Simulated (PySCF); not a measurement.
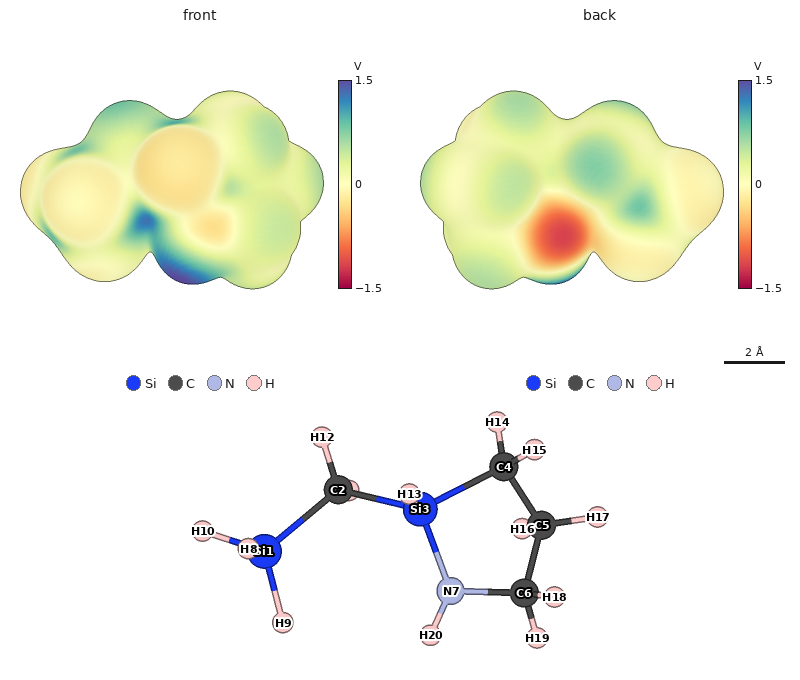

*C$_{4}$H$_{13}$NSi$_{2}$. The electrostatic potential painted on the density surface at 0.002 e/bohr³, seen from the front and from behind; the colour scale runs from red (negative) to blue (positive). The bare structure is drawn below in the same view.*

Geometry: GFN2-xTB.

Theory: PySCF 2.14.0, PBE0/def2-SVPD, SCF density, gas phase.

```
atom    x (Å)    y (Å)    z (Å)
  Si   2.9969   0.2284  -0.9335
   C   1.6479  -0.9284  -0.2830
  Si   0.3112  -0.0429   0.7270
   C  -1.3077  -0.9930   1.0505
   C  -2.2927  -0.3774   0.0587
   C  -1.9339   1.0968  -0.1012
   N  -0.4918   1.1416  -0.2254
   H   3.6378   0.9108   0.1937
   H   2.4345   1.2295  -1.8423
   H   4.0128  -0.5433  -1.6593
   H   1.1987  -1.4605  -1.1205
   H   2.1085  -1.6852   0.3499
   H   0.8797   0.4400   2.0022
   H  -1.2504  -2.0709   0.9203
   H  -1.6472  -0.8118   2.0695
   H  -2.1761  -0.8652  -0.9103
   H  -3.3298  -0.4935   0.3782
   H  -2.2845   1.6658   0.7723
   H  -2.4018   1.5237  -0.9942
   H  -0.1172   2.0462  -0.4557
```

Question: Which sites attract a positive test charge, and which a negative one?

Answer: A positive charge is drawn to the negative regions and a negative charge to the positive ones. The most negative region (about −1.1 V) lies over N7, the most positive (about +1.5 V) over H20. N7 is a likely acceptor of a hydrogen bond.

Question: How polar is the molecule by this calculation?

Answer: Its dipole moment is 0.84 D.

The TDDFT PBE0/def2-SVPD run behind this (20 atoms in its input) took 62 s of wall time on one thread of Arm Neoverse V2, with a peak memory of 1 GiB. The host was shared with other jobs, which can slow a run.
